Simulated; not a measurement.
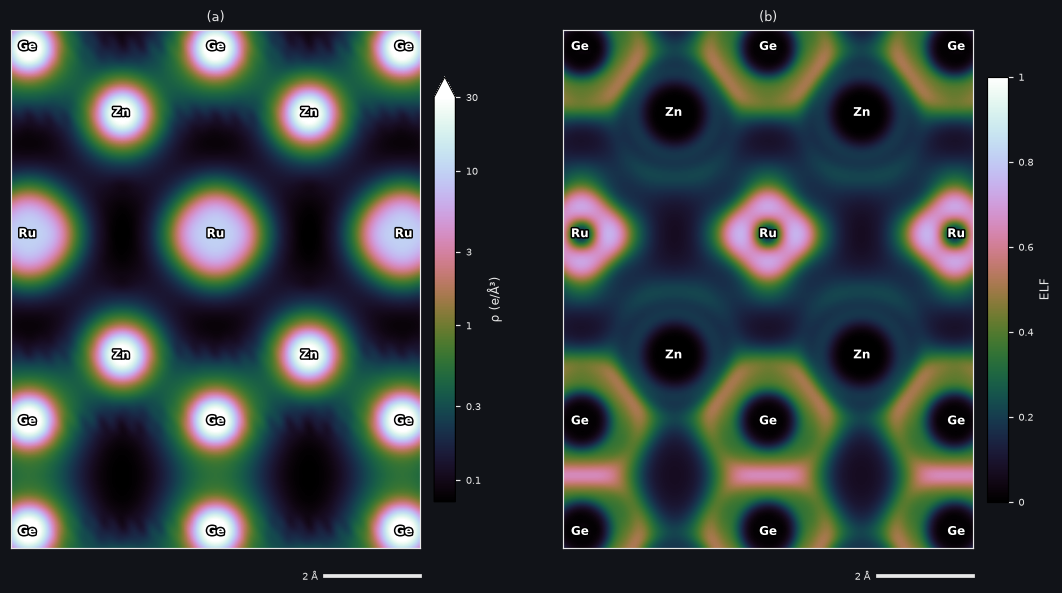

Figure. Zn₂Ge₂Ru. (a) valence charge density (pseudo); (b) electron localisation function on the (100) plane of the conventional cell.

Space group I4/mmm; built by placing these elements on a known structure type; not relaxed (largest force 1.5 eV/Å); computed pressure about 4 GPa in this cell; computed without spin polarisation.

Level of theory: DFT, PAW plane waves, r2SCAN.

```yaml
crystal:
  lattice:
    - [3.95662, 0.00000, 0.00000]
    - [0.00000, 3.95662, 0.00000]
    - [0.00000, 0.00000, 10.19698]
  atoms:
    - { symbol: Ge, position: [0.00000, 0.00000, 0.38600] }
    - { symbol: Ge, position: [0.50000, 0.50000, 0.88600] }
    - { symbol: Ge, position: [0.00000, 0.00000, 0.61400] }
    - { symbol: Ge, position: [0.50000, 0.50000, 0.11400] }
    - { symbol: Ru, position: [0.00000, 0.00000, 0.00000] }
    - { symbol: Ru, position: [0.50000, 0.50000, 0.50000] }
    - { symbol: Zn, position: [0.00000, 0.50000, 0.25000] }
    - { symbol: Zn, position: [0.50000, 0.00000, 0.75000] }
    - { symbol: Zn, position: [0.50000, 0.00000, 0.25000] }
    - { symbol: Zn, position: [0.00000, 0.50000, 0.75000] }
```

**Read the bonding off the picture.**

Atoms in the plane: Ge, Ru and Zn. Ge–Ge (2.32 Å): ρ is about 0.56 e/Å³ halfway; the ELF peaks at about 0.65 between the atoms. Zn–Ge (2.42 Å): the density is about 0.4 e/Å³ at the midpoint; the ELF is about 0.45 at the midpoint. Between the atoms the lowest density in this plane is 0.07 e/Å³. The features right at Ru lie inside the PAW spheres, where the map follows smoothed inner orbitals and isn't to be read closely.

**How much charge does the calculation move between the atoms?**

Electrons move from Zn towards Ge. Bader charges: Ge −0.38, Ru +0.06 and Zn +0.35 e.

**Does the calculation make it a metal, or give it a gap?**

It is metallic or semimetallic at this level of theory: no gap opens.

Run time: the run behind this (5 atoms in its input) took 44 s of wall time on one thread (processor not recorded). Command: `dft run input.yaml --threads 1 --pin off --max-ram 2560MiB --backend cpu --events-out ev --progress --plain --runs-dir out`. The program was a development build.
